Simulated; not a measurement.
# H on Mg(0001): change of the work function, part 2 of 4

Wanted: Δφ(θ) for H/Mg(0001), starting from the fcc site.

Plane-wave DFT, PBE, built-in PAW.

So far, work function, upper face (eV): step 2 (the clean slab) 3.79.

## (3) The covered slab, k-mesh 4×4×1, coverage 0.111 ML

System of this step: H/Mg(0001). The cell holds 37 atoms: 36 Mg and 1 H. Its edges and angles: a = 9.630 Å, b = 9.630 Å, c = 26.448 Å, α = 90.0°, β = 90.0°, γ = 60.0°. Vacuum lies along c.

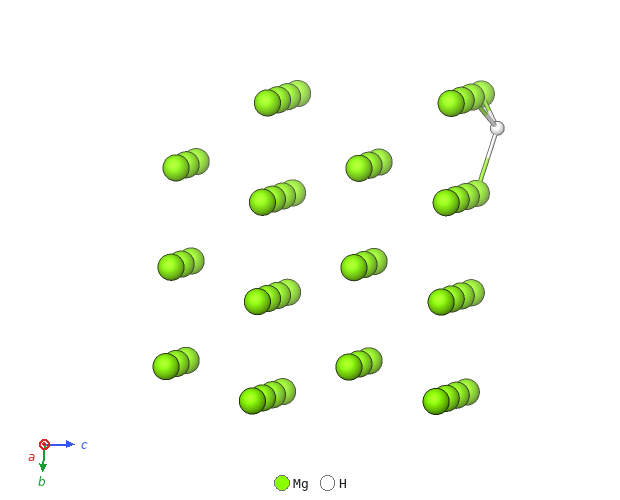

The cell of this step (magnesium green, hydrogen white). Bonds to atoms that aren't drawn are left out. Some periodic images of atoms are drawn too.

The clean slab as it ended is repeated in the plane and the adsorbate is set on one face; the cell's size fixes the coverage, and the k-mesh shrinks with it to keep the sampling density about even. Adsorbate and upper layers relax, since the dipole depends on the height.

File input.yaml:

```yaml
crystal:
  lattice:
    - [9.6299999999, 0.0, 0.0]
    - [4.815, 8.3398246384, 0.0]
    - [0.0, 0.0, 26.4482467859]
  atoms:
    - { symbol: Mg, position: [0.2222222222, 0.2222222222, 0.3402872059] }
    - { symbol: Mg, position: [0.0, 0.0, 0.4388389179] }
    - { symbol: Mg, position: [0.2222222222, 0.2222222222, 0.5375833639] }
    - { symbol: Mg, position: [0.0, 0.0, 0.6370269804] }
    - { symbol: Mg, position: [0.2222222222, 0.5555555556, 0.3402872059] }
    - { symbol: Mg, position: [0.0, 0.3333333333, 0.4388389179] }
    - { symbol: Mg, position: [0.2222222222, 0.5555555556, 0.5375833639] }
    - { symbol: Mg, position: [0.0, 0.3333333333, 0.6370269804] }
    - { symbol: Mg, position: [0.2222222222, 0.8888888889, 0.3402872059] }
    - { symbol: Mg, position: [0.0, 0.6666666667, 0.4388389179] }
    - { symbol: Mg, position: [0.2222222222, 0.8888888889, 0.5375833639] }
    - { symbol: Mg, position: [0.0, 0.6666666667, 0.6370269804] }
    - { symbol: Mg, position: [0.5555555556, 0.2222222222, 0.3402872059] }
    - { symbol: Mg, position: [0.3333333333, 0.0, 0.4388389179] }
    - { symbol: Mg, position: [0.5555555556, 0.2222222222, 0.5375833639] }
    - { symbol: Mg, position: [0.3333333333, 0.0, 0.6370269804] }
    - { symbol: Mg, position: [0.5555555556, 0.5555555556, 0.3402872059] }
    - { symbol: Mg, position: [0.3333333333, 0.3333333333, 0.4388389179] }
    - { symbol: Mg, position: [0.5555555556, 0.5555555556, 0.5375833639] }
    - { symbol: Mg, position: [0.3333333333, 0.3333333333, 0.6370269804] }
    - { symbol: Mg, position: [0.5555555556, 0.8888888889, 0.3402872059] }
    - { symbol: Mg, position: [0.3333333333, 0.6666666667, 0.4388389179] }
    - { symbol: Mg, position: [0.5555555556, 0.8888888889, 0.5375833639] }
    - { symbol: Mg, position: [0.3333333333, 0.6666666667, 0.6370269804] }
    - { symbol: Mg, position: [0.8888888889, 0.2222222222, 0.3402872059] }
    - { symbol: Mg, position: [0.6666666667, 0.0, 0.4388389179] }
    - { symbol: Mg, position: [0.8888888889, 0.2222222222, 0.5375833639] }
    - { symbol: Mg, position: [0.6666666667, 0.0, 0.6370269804] }
    - { symbol: Mg, position: [0.8888888889, 0.5555555556, 0.3402872059] }
    - { symbol: Mg, position: [0.6666666667, 0.3333333333, 0.4388389179] }
    - { symbol: Mg, position: [0.8888888889, 0.5555555556, 0.5375833639] }
    - { symbol: Mg, position: [0.6666666667, 0.3333333333, 0.6370269804] }
    - { symbol: Mg, position: [0.8888888889, 0.8888888889, 0.3402872059] }
    - { symbol: Mg, position: [0.6666666667, 0.6666666667, 0.4388389179] }
    - { symbol: Mg, position: [0.8888888889, 0.8888888889, 0.5375833639] }
    - { symbol: Mg, position: [0.6666666667, 0.6666666667, 0.6370269804] }
    - { symbol: H, position: [0.1111111111, 0.1111111111, 0.6597127941] }
kpoints:
  mp_grid: { grid: [4, 4, 1] }
hamiltonian:
  xc: pbe
scf:
  occupations: { method: fermi_dirac, width: 0.1 }
  convergence: { dr2_threshold: 1.0e-08 }
efield:
  axis: 3
  dipole_correction: true
  ramp_position: 0.97
  ramp_width: 0.06
relax:
  f_tol: 0.02
  max_steps: 60
  constraints:
    - { sites: [0, 1, 4, 5, 8, 9, 12, 13, 16, 17, 20, 21, 24, 25, 28, 29, 32, 33] }
output:
  write_potential: true
  write_density: true
  volumetric_format: npy
```

Command:

```bash
$ dft run input.yaml --threads 4 --pin off --max-ram 16384MiB --backend cpu --events-out ev --progress --plain --runs-dir out
```

Numbers of over 12 decimals in the logs are rounded to 6 here.

What it wrote:

```text
[...]
Crystal: 37 atoms, lattice volume = 2124.125 Å³
Basis set: ecut = 420 eV, 41339 PW (Γ), exchange–correlation on 144×144×360 points (8 copies of the dense FFT grid, shifted against one another)
Bands: 218, of which v1, the nominal top of the filled ones, is band 181 counted from 1 (180 counted from 0)
Symmetry: 6 space group operations
[...]
k-points: 4 of 16 (time reversal used)
[...]
SCF iter   1: F=—  HF=-69267.403106 eV  |F-HF|=—  |Δ(HF+E_count)|=         —  Δρ=8.51e-4  dr2=1.62e-1  ethr=1.77e-3  p=0.071 e·Å  D=6.09e-3 V/Å  ΔV_dip=-0.16 eV  dr2_dipole=7.24e-2  V_vac-E_F(+/−)=3.65/3.81 eV  ⟨swp⟩=17.2  Hψ=5446  notcnv=0  defer=8
[...]
SCF iter   7: F=-69267.397606 eV  HF=-69267.397606 eV  |F-HF|=4.73e-9  |Δ(HF+E_count)|=   6.37e-8  Δρ=2.50e-7  dr2=3.20e-9  ethr=2.77e-12  p=0.030 e·Å  D=2.57e-3 V/Å  ΔV_dip=-0.07 eV  dr2_dipole=4.40e-10  V_vac-E_F(+/−)=3.72/3.78 eV  ⟨swp⟩=9.8  Hψ=4859  notcnv=0
SCF 1 converged in 7 iterations: F = -69267.397606 eV  dr2 = 3.20e-9
[...]
relax step   1: F+E_penalty+E_count = -69267.39760628 eV  Δ(F+E_penalty+E_count) = +0.000e0 eV  max|allowed force component| = 3.182e-1 eV/Å  Δτ_max = 0.0000 Å  (7 SCF iters, accepted)
[...]
SCF iter   7: F=-69267.440168 eV  HF=-69267.440168 eV  |F-HF|=9.46e-10  |Δ(HF+E_count)|=   1.73e-8  Δρ=1.29e-7  dr2=4.73e-10  ethr=2.77e-12  p=0.021 e·Å  D=1.76e-3 V/Å  ΔV_dip=-0.05 eV  dr2_dipole=1.02e-12  V_vac-E_F(+/−)=3.73/3.78 eV  ⟨swp⟩=9.2  Hψ=4591  notcnv=0
SCF 2 converged in 7 iterations: F = -69267.440168 eV  dr2 = 4.73e-10
[...]
relax step   2: F+E_penalty+E_count = -69267.44016809 eV  Δ(F+E_penalty+E_count) = -4.256e-2 eV  max|allowed force component| = 6.974e-2 eV/Å  Δτ_max = 0.1941 Å  (7 SCF iters, accepted)
SCF iter   1: F=—  HF=-69267.444967 eV  |F-HF|=—  |Δ(HF+E_count)|=         —  Δρ=6.69e-4  dr2=9.32e-3  ethr=3.36e-5  p=0.021 e·Å  D=1.76e-3 V/Å  ΔV_dip=-0.05 eV  dr2_dipole=2.19e-4  V_vac-E_F(+/−)=3.73/3.78 eV  ⟨swp⟩=3.2  Hψ=1539  notcnv=0  defer=12
[...]
SCF iter   6: F=-69267.443197 eV  HF=-69267.443197 eV  |F-HF|=1.08e-8  |Δ(HF+E_count)|=   1.26e-7  Δρ=3.63e-7  dr2=4.91e-9  ethr=2.77e-12  p=0.017 e·Å  D=1.45e-3 V/Å  ΔV_dip=-0.04 eV  dr2_dipole=4.85e-13  V_vac-E_F(+/−)=3.74/3.78 eV  ⟨swp⟩=10.2  Hψ=4976  notcnv=0
SCF 3 converged in 6 iterations: F = -69267.443197 eV  dr2 = 4.91e-9
relax step   3: F+E_penalty+E_count = -69267.44319725 eV  Δ(F+E_penalty+E_count) = -3.029e-3 eV  max|allowed force component| = 1.626e-2 eV/Å  Δτ_max = 0.0761 Å  (6 SCF iters, accepted)
NSCF: frozen V_eff on 4 k-points
[...]
SCF converged after 6 iterations
Free energy (F): -69267.443197 eV
[...]
Internal energy: -69266.818728 eV  (E = F + TS)
E sigma→0 (E₀):  -69267.130963 eV
Entropy (-TS):   -0.624469 eV (-16.878 meV/atom)
Fermi energy:    -0.035823 eV
Dipole field:    D = 0.001449 V/Å  (p = 0.017011 e·Å, saw-weighted, corrected)
Work function:   Φ+ = 3.7409 eV   Φ− = 3.7793 eV
[...]
--- Forces (eV/Å), atoms counted from 1 ---
  atom   1  Mg     0.00219341     0.00126636    -0.04664931
  atom   2  Mg    -0.01414534    -0.00816681     0.05664547
  atom   3  Mg     0.00137132     0.00079173     0.00091945
  atom   4  Mg    -0.01408400    -0.00813140     0.00619445
  atom   5  Mg     0.01598050    -0.00922635    -0.04174708
  atom   6  Mg     0.00000000     0.01633363     0.05664547
  atom   7  Mg    -0.00037803     0.00021825     0.00011682
  atom   8  Mg     0.00000000     0.01626280     0.00619445
  atom   9  Mg    -0.00000000    -0.00253273    -0.04664931
  atom  10  Mg    -0.02921271     0.01686597     0.01065357
  atom  11  Mg    -0.00000000    -0.00158347     0.00091945
  atom  12  Mg    -0.00054909     0.00031702    -0.00007522
  atom  13  Mg     0.00000000     0.01845270    -0.04174708
  atom  14  Mg     0.01414534    -0.00816681     0.05664547
  atom  15  Mg    -0.00000000    -0.00043651     0.00011682
  atom  16  Mg     0.01408400    -0.00813140     0.00619445
  atom  17  Mg    -0.01598050    -0.00922635    -0.04174708
  atom  18  Mg    -0.00667887    -0.00385604     0.04432814
  atom  19  Mg     0.00037803     0.00021825     0.00011682
  atom  20  Mg    -0.00252042    -0.00145516    -0.00213205
  atom  21  Mg    -0.00672737     0.00388405    -0.02299654
  atom  22  Mg     0.00000000     0.00771209     0.04432814
  atom  23  Mg    -0.00013204     0.00007623    -0.00021655
  atom  24  Mg     0.00000000     0.00291033    -0.00213205
  atom  25  Mg    -0.00219341     0.00126636    -0.04664931
  atom  26  Mg    -0.00000000    -0.03373193     0.01065357
  atom  27  Mg    -0.00137132     0.00079173     0.00091945
  atom  28  Mg    -0.00000000    -0.00063404    -0.00007522
  atom  29  Mg    -0.00000000    -0.00776810    -0.02299654
  atom  30  Mg     0.00667887    -0.00385604     0.04432814
  atom  31  Mg    -0.00000000    -0.00015246    -0.00021655
  atom  32  Mg     0.00252042    -0.00145516    -0.00213205
  atom  33  Mg     0.00672737     0.00388405    -0.02299654
  atom  34  Mg     0.02921271     0.01686597     0.01065357
  atom  35  Mg     0.00013204     0.00007623    -0.00021655
  atom  36  Mg     0.00054909     0.00031702    -0.00007522
  atom  37  H     -0.00000000     0.00000000    -0.01511552
  max |Σ_I F_I| component: 7.93e-6 eV/Å
--- Band table (eV) ---
  k-point 0: bands = [... 177 lower, -0.3184, -0.3184, 0.0360, 0.3333, 0.3333, 0.3482, 0.3482, 0.3785, ... 33 higher]
  k-point 1: bands = [... 177 lower, -0.1957, -0.1414, -0.0299, 0.0800, 0.0972, 0.3515, 0.6177, 0.6178, ... 33 higher]
  k-point 2: bands = [... 177 lower, -0.5148, -0.1421, 0.0651, 0.0723, 0.0811, 0.1232, 0.3077, 0.3340, ... 33 higher]
  k-point 3: bands = [... 177 lower, -0.6457, -0.4815, -0.3346, -0.2263, -0.1366, -0.0080, 0.0319, 0.3566, ... 33 higher]
--- Relaxed structure (3 steps of the walk, 3 accepted, 0 SCFs on fresh bases) ---
  F+E_penalty+E_count = -69267.44319725 eV   max|allowed force component| = 1.626e-2 eV/Å
  atoms:
    - { symbol: Mg, position: [0.222222, 0.222222, 0.340287] }
    - { symbol: Mg, position: [1.1111101403313758e-11, 1.1111101403313758e-11, 0.438839] }
    - { symbol: Mg, position: [0.222209, 0.222209, 0.537862] }
    - { symbol: Mg, position: [0.00145536, 0.00145536, 0.637930] }
    - { symbol: Mg, position: [0.222222, 0.555556, 0.340287] }
    - { symbol: Mg, position: [1.1111084274872951e-11, 0.333333, 0.438839] }
    - { symbol: Mg, position: [0.221694, 0.555820, 0.536753] }
    - { symbol: Mg, position: [0.00145536, 0.330423, 0.637930] }
    - { symbol: Mg, position: [0.222222, 0.888889, 0.340287] }
    - { symbol: Mg, position: [-2.2222224060897133e-11, 0.666667, 0.438839] }
    - { symbol: Mg, position: [0.222209, 0.888916, 0.537862] }
    - { symbol: Mg, position: [0.00141915, 0.665957, 0.637484] }
    - { symbol: Mg, position: [0.555556, 0.222222, 0.340287] }
    - { symbol: Mg, position: [0.333333, 1.1111101403313758e-11, 0.438839] }
    - { symbol: Mg, position: [0.555820, 0.221694, 0.536753] }
    - { symbol: Mg, position: [0.330423, 0.00145536, 0.637930] }
    - { symbol: Mg, position: [0.555556, 0.555556, 0.340287] }
    - { symbol: Mg, position: [0.333333, 0.333333, 0.438839] }
    - { symbol: Mg, position: [0.555820, 0.555820, 0.536753] }
    - { symbol: Mg, position: [0.334633, 0.334633, 0.635613] }
    - { symbol: Mg, position: [0.555556, 0.888889, 0.340287] }
    - { symbol: Mg, position: [0.333333, 0.666667, 0.438839] }
    - { symbol: Mg, position: [0.556379, 0.888477, 0.537658] }
    - { symbol: Mg, position: [0.334633, 0.664067, 0.635613] }
    - { symbol: Mg, position: [0.888889, 0.222222, 0.340287] }
    - { symbol: Mg, position: [0.666667, -2.2222234688031946e-11, 0.438839] }
    - { symbol: Mg, position: [0.888916, 0.222209, 0.537862] }
    - { symbol: Mg, position: [0.665957, 0.00141915, 0.637484] }
    - { symbol: Mg, position: [0.888889, 0.555556, 0.340287] }
    - { symbol: Mg, position: [0.666667, 0.333333, 0.438839] }
    - { symbol: Mg, position: [0.888477, 0.556379, 0.537658] }
    - { symbol: Mg, position: [0.664067, 0.334633, 0.635613] }
    - { symbol: Mg, position: [0.888889, 0.888889, 0.340287] }
    - { symbol: Mg, position: [0.666667, 0.666667, 0.438839] }
    - { symbol: Mg, position: [0.888477, 0.888477, 0.537658] }
    - { symbol: Mg, position: [0.665957, 0.665957, 0.637484] }
    - { symbol: H, position: [0.111111, 0.111111, 0.669927] }
```

It took 3 min on 4 threads of Arm Neoverse V1, shared host; peak memory 7.4 GiB; 9.3 min of CPU time.

Step by step:

```csv
step,energy less that of the first step (eV),largest force component (eV/Å)
1,0.0000,0.3182
2,-0.0426,0.0697
3,-0.0456,0.0163
```

The run keeps the 6 symmetry operations that it works with, so distortions that break them were not tested.

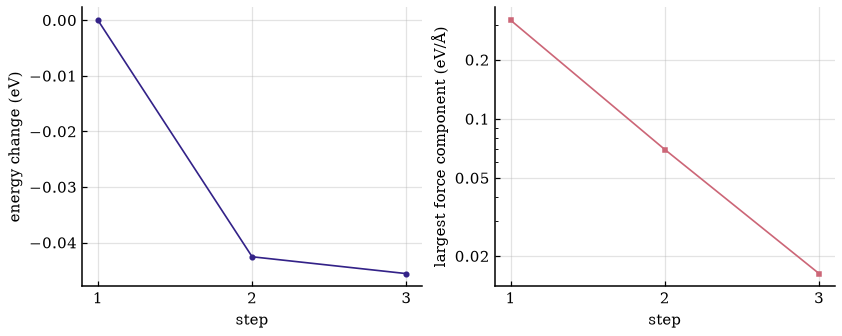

Energy and largest force along the relaxation.

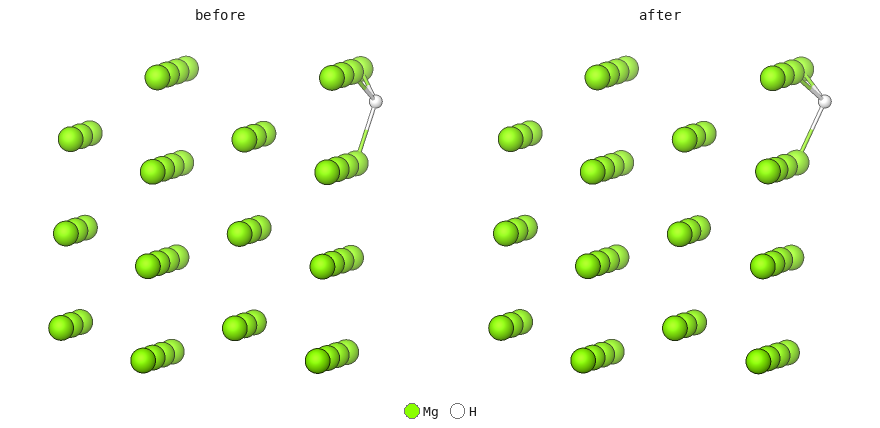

The structure before and after the relaxation, drawn at the same scale. Bonds to atoms that aren't drawn are left out.

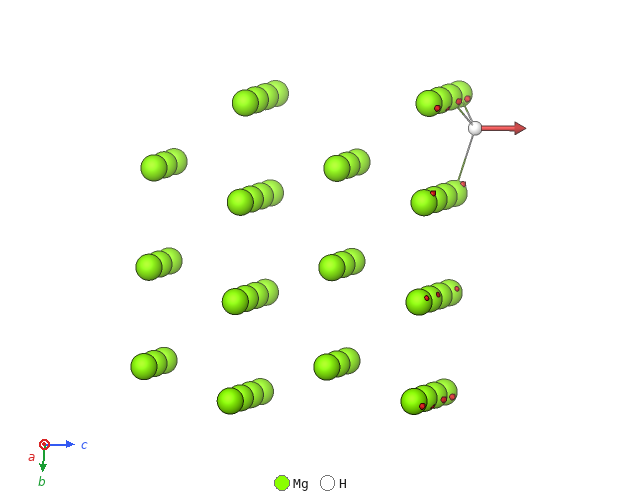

Displacements in the relaxation, exaggerated; the longest in the cell stands for 0.27 Å. Bonds to atoms that aren't drawn are left out. Some periodic images of atoms are drawn too.

The atoms that moved most (Å):

```csv
atom,dx,dy,dz,length
H37,0.000,0.000,0.270,0.270
Mg32,-0.019,0.011,-0.037,0.043
Mg24,0.000,-0.022,-0.037,0.043
Mg20,0.019,0.011,-0.037,0.043
Mg8,0.000,-0.024,0.024,0.034
Mg16,-0.021,0.012,0.024,0.034
Mg4,0.021,0.012,0.024,0.034
Mg19,0.004,0.002,-0.022,0.022
```

The relaxed structure:

```xyz
37
Lattice="9.6300 0.0000 0.0000 4.8150 8.3398 0.0000 0.0000 0.0000 26.4482" Properties=species:S:1:pos:R:3
Mg    3.2100    1.8533    9.0000
Mg    0.0000    0.0000   11.6065
Mg    3.2098    1.8532   14.2255
Mg    0.0210    0.0121   16.8721
Mg    4.8150    4.6332    9.0000
Mg    1.6050    2.7799   11.6065
Mg    4.8112    4.6354   14.1962
Mg    1.6050    2.7557   16.8721
Mg    6.4200    7.4132    9.0000
Mg    3.2100    5.5599   11.6065
Mg    6.4200    7.4134   14.2255
Mg    3.2202    5.5540   16.8603
Mg    6.4200    1.8533    9.0000
Mg    3.2100    0.0000   11.6065
Mg    6.4200    1.8489   14.1962
Mg    3.1890    0.0121   16.8721
Mg    8.0250    4.6332    9.0000
Mg    4.8150    2.7799   11.6065
Mg    8.0288    4.6354   14.1962
Mg    4.8338    2.7908   16.8109
Mg    9.6300    7.4132    9.0000
Mg    6.4200    5.5599   11.6065
Mg    9.6359    7.4097   14.2201
Mg    6.4200    5.5382   16.8109
Mg    9.6300    1.8533    9.0000
Mg    6.4200    0.0000   11.6065
Mg    9.6302    1.8532   14.2255
Mg    6.4200    0.0118   16.8603
Mg   11.2350    4.6332    9.0000
Mg    8.0250    2.7799   11.6065
Mg   11.2350    4.6401   14.2201
Mg    8.0062    2.7908   16.8109
Mg   12.8400    7.4132    9.0000
Mg    9.6300    5.5599   11.6065
Mg   12.8341    7.4097   14.2201
Mg    9.6198    5.5540   16.8603
H     1.6050    0.9266   17.7184
```

Numbers from this step:

* energy at zero smearing: -69267.1310 eV
* work function, upper face: 3.741 eV
* work function, lower face: 3.779 eV
* dipole along the normal: 0.01701 e·Å
* step between the vacuum levels: -0.03833 eV

Running mean over 2.60652 Å of the planar mean; the ramp of the sawtooth is left out. Table of electron's electrostatic potential energy less the Fermi level by z:

```csv
z (Å),electron's electrostatic potential energy less the Fermi level (eV)
4,3.78
5,3.76
6,3.63
7,2.59
8,-2.09
9,-4.02
10,-4.03
11,-4.01
12,-4.00
13,-4.00
14,-4.00
15,-3.94
16,-3.97
17,-4.03
18,-1.40
19,2.83
20,3.64
21,3.73
22,3.74
23,3.74
```

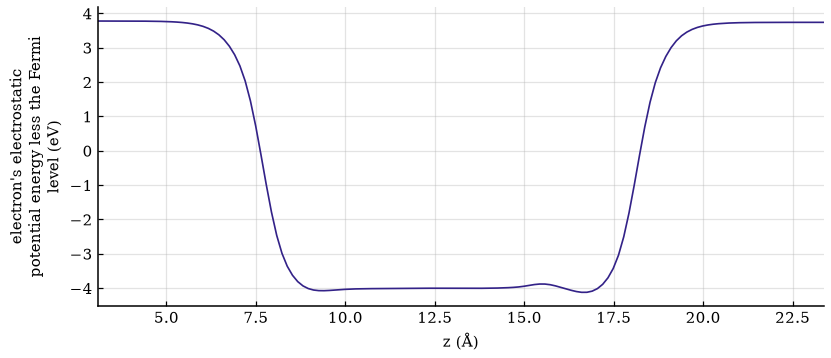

Electron's electrostatic potential energy less the Fermi level, plotted against z.

The relaxation took 3 steps and lowered the energy by 0.046 eV; the largest force on the free atoms ends at 0.016 eV/Å.

The covered face has 3.74 eV, -0.05 eV against the clean one; the bare back face has moved by -0.01 eV, a measure of how thin the slab is.

(Continued in part 3 of 4.)

[Logs are printed without paths, hosts, clocks, repeated set-up lines and the standing remarks that a program may print on its own settings, such as how far it seeks lower states.]

[Hosts, paths, dates, database ids (printed as entryN), source tags and the programs' standing remarks are cut or masked in the printed files.]

[Maps of the electrostatic potential energy from the program leave out the sawtooth potential of an applied field or a dipole correction, so their vacuum need not be flat; planar profiles and work functions include it.]
